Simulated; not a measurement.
Nudged elastic band, with input and output: C2H6OSn (part 1 of 2)

C2H6OSn, SMILES [CH3][SnH2][CH]=O, computed with RKS LDA/def2-mTZVP.

One setting was made poor on purpose. It belongs to a series of runs on one base structure; here: band between the two ends. Figures and captions count atoms from 1; the log counts them from 0 in places.

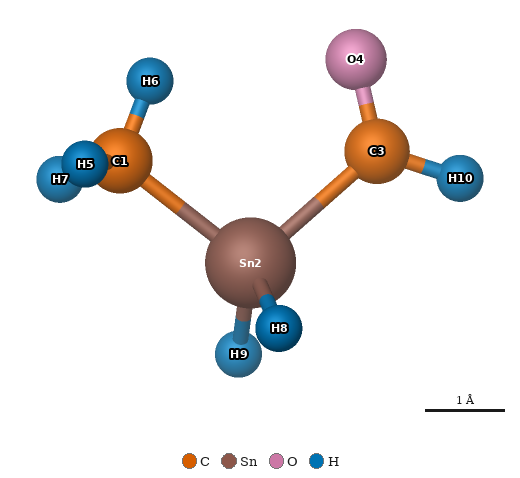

Fig. 1: The structure as given in the input (ball-and-stick view, seen at a tilt; atoms are numbered from 1 in the order of the input). Sticks mark near contacts.

### Key numbers

```json
{"quantity": "outcome", "value": "converged"}
{"quantity": "highest image above the start", "value": "0.057 eV"}
{"quantity": "highest image above the end", "value": "0.008 eV"}
{"quantity": "hardware", "value": "2 threads of AMD EPYC (Zen 5), 128 GiB of memory available, shared host"}
{"quantity": "wall time", "value": "3.3 min (CPU time 6.2 min)"}
{"quantity": "peak memory", "value": "0.23 GiB"}
```

### Notes

A deliberately poor setting: step length. Whether the highest image is a saddle point, and of what order, was not checked.

### Input
```yaml
crystal:
  periodic: [false, false, false]
  atoms:
    - { symbol: C, position_ang: [0.43369, 1.476913, 0.303856] }
    - { symbol: Sn, position_ang: [-0.753428, -0.080229, -0.517625] }
    - { symbol: C, position_ang: [0.32638, -1.865527, 0.197803] }
    - { symbol: O, position_ang: [1.310814, -1.714244, 0.877609] }
    - { symbol: H, position_ang: [-0.148782, 2.107365, 0.988718] }
    - { symbol: H, position_ang: [1.24547, 0.985817, 0.864789] }
    - { symbol: H, position_ang: [0.869523, 2.106388, -0.48338] }
    - { symbol: H, position_ang: [-2.371242, -0.091581, 0.067011] }
    - { symbol: H, position_ang: [-0.808276, -0.069404, -2.236981] }
    - { symbol: H, position_ang: [-0.021049, -2.906699, -0.059] }
basis:
  gaussian: { orbitals: def2-mTZVP }
hamiltonian:
  xc: lda
neb:
  order_check: false
  images: 7
  f_tol: 0.03
  max_iterations: 60
  max_displacement: 0.5
  optimiser: lbfgs
  final_atoms:
    - { symbol: C, position_ang: [0.35425939, 1.55638287, 0.40865727] }
    - { symbol: Sn, position_ang: [-0.67899747, -0.10665163, -0.44527857] }
    - { symbol: C, position_ang: [0.4107217, -1.96939402, 0.01744427] }
    - { symbol: O, position_ang: [0.96128449, -2.62507321, -0.82893354] }
    - { symbol: H, position_ang: [-0.18693449, 2.48678134, 0.18654722] }
    - { symbol: H, position_ang: [0.42542084, 1.44498913, 1.49987844] }
    - { symbol: H, position_ang: [1.36839777, 1.62870483, -0.00814028] }
    - { symbol: H, position_ang: [-2.26212283, -0.19324561, 0.22856486] }
    - { symbol: H, position_ang: [-0.76596533, 0.02577907, -2.15338519] }
    - { symbol: H, position_ang: [0.45703593, -2.29947378, 1.09744552] }
  initial_path:
    images:
      - { positions_ang: [[0.43369, 1.476913, 0.303856], [-0.753428, -0.080229, -0.517625], [0.32638, -1.865527, 0.197803], [1.310814, -1.714244, 0.877609], [-0.148782, 2.107365, 0.988718], [1.24547, 0.985817, 0.864789], [0.869523, 2.106388, -0.48338], [-2.371242, -0.091581, 0.067011], [-0.808276, -0.069404, -2.236981], [-0.021049, -2.906699, -0.059]] }
      - { positions_ang: [[0.4451951, 1.48725199, 0.29643532], [-0.74484596, -0.09812743, -0.47076301], [0.34171734, -1.87449005, 0.14993552], [0.93851923, -2.0279072, 0.75339218], [-0.15121504, 2.19964878, 0.75768103], [1.10372458, 1.11475206, 0.98332467], [1.0006433, 1.98094735, -0.44434593], [-2.31683991, -0.11749874, 0.20089902], [-0.88092202, -0.05602585, -2.17530848], [0.34712338, -2.65975192, -0.04845032]] }
      - { positions_ang: [[0.4567002, 1.49759099, 0.28901465], [-0.73626391, -0.11602586, -0.42390102], [0.35705468, -1.88345309, 0.10206803], [0.56622445, -2.34157039, 0.62917537], [-0.15364808, 2.29193257, 0.52664406], [0.96197916, 1.24368711, 1.10186035], [1.1317636, 1.8555067, -0.40531187], [-2.26243783, -0.14341648, 0.33478704], [-0.95356804, -0.04264769, -2.11363596], [0.71529576, -2.41280484, -0.03790064]] }
      - { positions_ang: [[0.4682053, 1.50792998, 0.28159397], [-0.72768187, -0.13392429, -0.37703903], [0.37239201, -1.89241614, 0.05420055], [0.19392968, -2.65523359, 0.50495855], [-0.15608111, 2.38421635, 0.29560709], [0.82023374, 1.37262217, 1.22039602], [1.2628839, 1.73006605, -0.3662778], [-2.20803574, -0.16933423, 0.46867506], [-1.02621406, -0.02926954, -2.05196345], [1.08346814, -2.16585776, -0.02735095]] }
      - { positions_ang: [[0.4797104, 1.51826897, 0.27417329], [-0.71909983, -0.15182272, -0.33017704], [0.38772935, -1.90137918, 0.00633306], [-0.17836509, -2.96889679, 0.38074173], [-0.15851415, 2.47650013, 0.06457012], [0.67848832, 1.50155723, 1.3389317], [1.3940042, 1.60462539, -0.32724374], [-2.15363365, -0.19525197, 0.60256308], [-1.09886008, -0.01589138, -1.99029093], [1.45164053, -1.91891069, -0.01680127]] }
      - { positions_ang: [[0.44834764, 1.52779745, 0.30779429], [-0.70907424, -0.14052995, -0.35895242], [0.39347744, -1.91838289, 0.00911086], [0.1065473, -2.88294089, 0.07832291], [-0.16561924, 2.47907043, 0.09506439], [0.61522145, 1.4874152, 1.37916838], [1.3876026, 1.61064525, -0.24746787], [-2.18075595, -0.19475038, 0.50906352], [-1.01563639, -0.00547377, -2.03106449], [1.20298938, -2.01405146, 0.26176043]] }
      - { positions_ang: [[0.41698489, 1.53732592, 0.34141528], [-0.69904865, -0.12923717, -0.38772781], [0.39922552, -1.9353866, 0.01188867], [0.3914597, -2.796985, -0.2240959], [-0.17272432, 2.48164073, 0.12555867], [0.55195458, 1.47327318, 1.41940507], [1.38120099, 1.61666511, -0.16769201], [-2.20787824, -0.19424879, 0.41556397], [-0.9324127, 0.00494385, -2.07183806], [0.95433823, -2.10919223, 0.54032212]] }
      - { positions_ang: [[0.38562214, 1.54685439, 0.37503628], [-0.68902306, -0.1179444, -0.41650319], [0.40497361, -1.95239031, 0.01466647], [0.67637209, -2.7110291, -0.52651472], [-0.1798294, 2.48421104, 0.15605294], [0.48868771, 1.45913115, 1.45964175], [1.37479938, 1.62268497, -0.08791614], [-2.23500054, -0.1937472, 0.32206441], [-0.84918901, 0.01536146, -2.11261162], [0.70568708, -2.204333, 0.81888382]] }
      - { positions_ang: [[0.35425939, 1.55638287, 0.40865727], [-0.67899747, -0.10665163, -0.44527857], [0.4107217, -1.96939402, 0.01744427], [0.96128449, -2.62507321, -0.82893354], [-0.18693449, 2.48678134, 0.18654722], [0.42542084, 1.44498913, 1.49987844], [1.36839777, 1.62870483, -0.00814028], [-2.26212283, -0.19324561, 0.22856486], [-0.76596533, 0.02577907, -2.15338519], [0.45703593, -2.29947378, 1.09744552]] }
```

Command:
```bash
dft run input.yaml --threads 2 --pin off --max-ram 3072MiB --backend cpu --events-out ev --progress --plain --runs-dir out
```

### The program's output
```
Engine: dft, x86_64-unknown-linux-gnu
Functional definition: SPW92
  exchange = slater_x
  correlation = pw_c
1161 factors; their error is unknown
mean field evaluation 1: about -9991.6218 eV, gradient 8.1e1 eV
mean field evaluation 2: about -9934.7014 eV, gradient 1.6e2 eV
mean field evaluation 4: about -10005.1380 eV, gradient 1.8e1 eV
mean field evaluation 8: about -10005.8009 eV, gradient 1.7e-1 eV
mean field evaluation 16: about -10005.7637 eV, gradient 2.7e-3 eV
mean field -10005.76374326 eV, -367.7050354145 hartree, gradient 4.7e-5 eV, S^2 0.000000; 0 other end points of the search recorded, 0 dependent functions left out
the calculation of the forces begins
reference -10005.76379223 eV, -367.7050372141 hartree; 24, 24 occupied and 92, 92 virtual orbitals, 1161 factors
1161 factors; their error is unknown
mean field evaluation 32: about -10005.7141 eV, gradient 2.7e-2 eV
mean field -10005.71411951 eV, -367.7032117753 hartree, gradient 2.2e-5 eV, S^2 0.000000; 0 other end points of the search recorded, 0 dependent functions left out
[... from here on the field's lines of each further geometry are left out, up to the last ...]
NEB iter   1: max|band force component| = 2.210e2 eV/Å  barrier→ = 56.0356 eV  barrier← = 55.9860 eV  Δτ_max = 0.5000 Å  (280 SCF iters)
NEB iter   2: max|band force component| = 1.664e1 eV/Å  barrier→ = 8.2195 eV  barrier← = 8.1699 eV  Δτ_max = 0.0336 Å  (269 SCF iters)
NEB iter   3: max|band force component| = 1.148e1 eV/Å  barrier→ = 7.4486 eV  barrier← = 7.3990 eV  Δτ_max = 0.0945 Å  (229 SCF iters)
NEB iter   4: max|band force component| = 5.634e0 eV/Å  barrier→ = 5.6893 eV  barrier← = 5.6397 eV  Δτ_max = 0.1053 Å  (225 SCF iters)
NEB iter   5: max|band force component| = 5.633e0 eV/Å  barrier→ = 4.5606 eV  barrier← = 4.5110 eV  Δτ_max = 0.1977 Å  (225 SCF iters)
NEB iter   6: max|band force component| = 5.684e0 eV/Å  barrier→ = 2.7912 eV  barrier← = 2.7416 eV  Δτ_max = 0.1199 Å  (250 SCF iters)
NEB iter   7: max|band force component| = 4.013e0 eV/Å  barrier→ = 1.4091 eV  barrier← = 1.3595 eV  Δτ_max = 0.0627 Å  (238 SCF iters)
NEB iter   8: max|band force component| = 6.551e0 eV/Å  barrier→ = 1.0719 eV  barrier← = 1.0223 eV  Δτ_max = 0.0945 Å  (218 SCF iters)
NEB iter   9: max|band force component| = 4.839e0 eV/Å  barrier→ = 0.8149 eV  barrier← = 0.7653 eV  Δτ_max = 0.0265 Å  (232 SCF iters)
NEB iter  10: max|band force component| = 3.375e0 eV/Å  barrier→ = 0.5551 eV  barrier← = 0.5055 eV  Δτ_max = 0.1276 Å  (233 SCF iters)
NEB iter  11: max|band force component| = 5.999e0 eV/Å  barrier→ = 0.2876 eV  barrier← = 0.2380 eV  Δτ_max = 0.0885 Å  (229 SCF iters)
NEB iter  12: max|band force component| = 5.766e0 eV/Å  barrier→ = 0.4651 eV  barrier← = 0.4154 eV  Δτ_max = 0.0418 Å  (237 SCF iters)
NEB iter  13: max|band force component| = 1.848e0 eV/Å  barrier→ = 0.1241 eV  barrier← = 0.0745 eV  Δτ_max = 0.0214 Å  (228 SCF iters)
NEB iter  14: max|band force component| = 1.115e0 eV/Å  barrier→ = 0.0974 eV  barrier← = 0.0478 eV  Δτ_max = 0.0049 Å  (231 SCF iters)
NEB iter  15: max|band force component| = 4.168e-1 eV/Å  barrier→ = 0.0868 eV  barrier← = 0.0372 eV  CI = image 2  Δτ_max = 0.0066 Å  (234 SCF iters)
NEB iter  16: max|band force component| = 4.628e-1 eV/Å  barrier→ = 0.0810 eV  barrier← = 0.0314 eV  CI = image 2  Δτ_max = 0.0073 Å  (232 SCF iters)
NEB iter  17: max|band force component| = 5.648e-1 eV/Å  barrier→ = 0.0769 eV  barrier← = 0.0273 eV  CI = image 2  Δτ_max = 0.0088 Å  (234 SCF iters)
NEB iter  18: max|band force component| = 6.982e-1 eV/Å  barrier→ = 0.0744 eV  barrier← = 0.0248 eV  CI = image 2  Δτ_max = 0.0101 Å  (233 SCF iters)
NEB iter  19: max|band force component| = 8.214e-1 eV/Å  barrier→ = 0.0727 eV  barrier← = 0.0231 eV  CI = image 2  Δτ_max = 0.0124 Å  (233 SCF iters)
NEB iter  20: max|band force component| = 1.016e0 eV/Å  barrier→ = 0.0730 eV  barrier← = 0.0234 eV  CI = image 2  Δτ_max = 0.0148 Å  (231 SCF iters)
NEB iter  21: max|band force component| = 1.205e0 eV/Å  barrier→ = 0.0734 eV  barrier← = 0.0237 eV  CI = image 2  Δτ_max = 0.0180 Å  (233 SCF iters)
NEB iter  22: max|band force component| = 1.469e0 eV/Å  barrier→ = 0.0778 eV  barrier← = 0.0282 eV  CI = image 2  Δτ_max = 0.0214 Å  (231 SCF iters)
NEB iter  23: max|band force component| = 1.775e0 eV/Å  barrier→ = 0.0806 eV  barrier← = 0.0310 eV  CI = image 2  Δτ_max = 0.0263 Å  (233 SCF iters)
NEB iter  24: max|band force component| = 2.124e0 eV/Å  barrier→ = 0.0939 eV  barrier← = 0.0442 eV  CI = image 2  Δτ_max = 0.0311 Å  (231 SCF iters)
NEB iter  25: max|band force component| = 2.605e0 eV/Å  barrier→ = 0.0991 eV  barrier← = 0.0495 eV  CI = image 2  Δτ_max = 0.0164 Å  (232 SCF iters)
NEB iter  26: max|band force component| = 2.991e-1 eV/Å  barrier→ = 0.0609 eV  barrier← = 0.0113 eV  CI = image 3  Δτ_max = 0.0049 Å  (232 SCF iters)
NEB iter  27: max|band force component| = 2.722e-1 eV/Å  barrier→ = 0.0606 eV  barrier← = 0.0110 eV  CI = image 3  Δτ_max = 0.0655 Å  (235 SCF iters)
NEB iter  28: max|band force component| = 1.059e0 eV/Å  barrier→ = 0.0633 eV  barrier← = 0.0136 eV  CI = image 2  Δτ_max = 0.0164 Å  (222 SCF iters)
NEB iter  29: max|band force component| = 1.284e0 eV/Å  barrier→ = 0.0628 eV  barrier← = 0.0132 eV  CI = image 2  Δτ_max = 0.0190 Å  (231 SCF iters)
NEB iter  30: max|band force component| = 1.355e0 eV/Å  barrier→ = 0.0669 eV  barrier← = 0.0172 eV  CI = image 2  Δτ_max = 0.0207 Å  (234 SCF iters)
NEB iter  31: max|band force component| = 1.740e0 eV/Å  barrier→ = 0.0692 eV  barrier← = 0.0196 eV  CI = image 2  Δτ_max = 0.0256 Å  (232 SCF iters)
NEB iter  32: max|band force component| = 1.951e0 eV/Å  barrier→ = 0.0806 eV  barrier← = 0.0310 eV  CI = image 2  Δτ_max = 0.0285 Å  (231 SCF iters)
NEB iter  33: max|band force component| = 2.460e0 eV/Å  barrier→ = 0.0854 eV  barrier← = 0.0358 eV  CI = image 2  Δτ_max = 0.0149 Å  (232 SCF iters)
NEB iter  34: max|band force component| = 1.458e-1 eV/Å  barrier→ = 0.0592 eV  barrier← = 0.0096 eV  CI = image 3  Δτ_max = 0.0023 Å  (234 SCF iters)
NEB iter  35: max|band force component| = 1.419e-1 eV/Å  barrier→ = 0.0590 eV  barrier← = 0.0094 eV  CI = image 3  Δτ_max = 0.0251 Å  (234 SCF iters)
NEB iter  36: max|band force component| = 2.716e-1 eV/Å  barrier→ = 0.0612 eV  barrier← = 0.0116 eV  CI = image 3  Δτ_max = 0.0049 Å  (224 SCF iters)
NEB iter  37: max|band force component| = 1.393e-1 eV/Å  barrier→ = 0.0592 eV  barrier← = 0.0096 eV  CI = image 3  Δτ_max = 0.0093 Å  (233 SCF iters)
NEB iter  38: max|band force component| = 2.006e-1 eV/Å  barrier→ = 0.0590 eV  barrier← = 0.0094 eV  CI = image 3  Δτ_max = 0.0032 Å  (231 SCF iters)
NEB iter  39: max|band force component| = 1.877e-1 eV/Å  barrier→ = 0.0584 eV  barrier← = 0.0087 eV  CI = image 3  Δτ_max = 0.0010 Å  (234 SCF iters)
NEB iter  40: max|band force component| = 9.530e-2 eV/Å  barrier→ = 0.0583 eV  barrier← = 0.0087 eV  CI = image 3  Δτ_max = 0.0026 Å  (234 SCF iters)
NEB iter  41: max|band force component| = 9.354e-2 eV/Å  barrier→ = 0.0583 eV  barrier← = 0.0087 eV  CI = image 3  Δτ_max = 0.0044 Å  (236 SCF iters)
NEB iter  42: max|band force component| = 1.061e-1 eV/Å  barrier→ = 0.0585 eV  barrier← = 0.0089 eV  CI = image 3  Δτ_max = 0.0021 Å  (235 SCF iters)
NEB iter  43: max|band force component| = 1.366e-1 eV/Å  barrier→ = 0.0582 eV  barrier← = 0.0085 eV  CI = image 3  Δτ_max = 0.0021 Å  (238 SCF iters)
NEB iter  44: max|band force component| = 1.686e-1 eV/Å  barrier→ = 0.0581 eV  barrier← = 0.0085 eV  CI = image 3  Δτ_max = 0.0026 Å  (233 SCF iters)
NEB iter  45: max|band force component| = 1.957e-1 eV/Å  barrier→ = 0.0581 eV  barrier← = 0.0085 eV  CI = image 3  Δτ_max = 0.0032 Å  (235 SCF iters)
```
